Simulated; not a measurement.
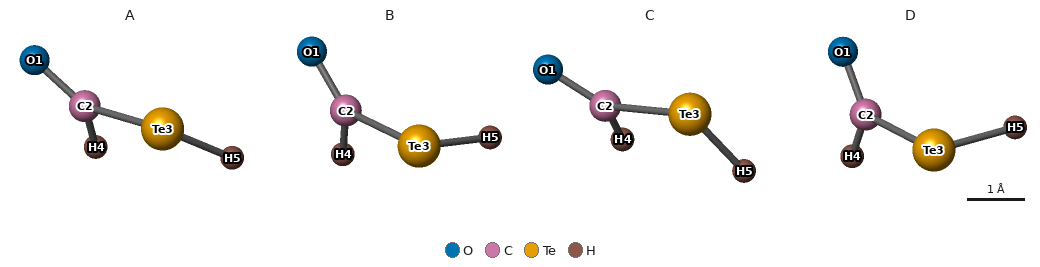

4 geometries from one relaxation of CH2OTe (coarse preliminary run), in shuffled order. The picture is a ball-and-stick view, seen from a free direction.

The start comes from a force field.

All numbers below come from RKS PBE-D4/def2-SVP. Set-up: force threshold 0.03 eV/Å; at most 200 steps.

Put them in the order of the run, from the start to the converged end.

Answer. D, B, A, C. They are steps 0, 4, 7, 11, at +15.6 kcal/mol, +6.67 kcal/mol, +1.92 kcal/mol relative to the last. The atom that moves furthest after the best rigid fit is H5 (0.79 Å). Largest moves by element: H 0.79 Å, O 0.70 Å, Te 0.69 Å, C 0.16 Å. Near-neighbour distances that change, for instance: C2–Te3 2.090 → 2.196 Å, C2–H4 1.058 → 1.127 Å, Te3–H5 1.725 → 1.681 Å, O1–C2 1.179 → 1.201 Å. Bond angles that change, for instance: O1–C2–Te3 119.0° → 123.8°, Te3–C2–H4 116.0° → 111.5°. Among other motions, groups turn about C2–Te3 by about 90°. After 10 accepted moves (11 points after the start) the energy has fallen by 15.6 kcal/mol. Largest force component: 2.4 eV/Å at the start, 0.021 eV/Å at the end. The line search rejected the trial step at point 2 of the run, counted from 0. Cost: 9.5 s on 2 threads of Arm Neoverse V2 (shared host).
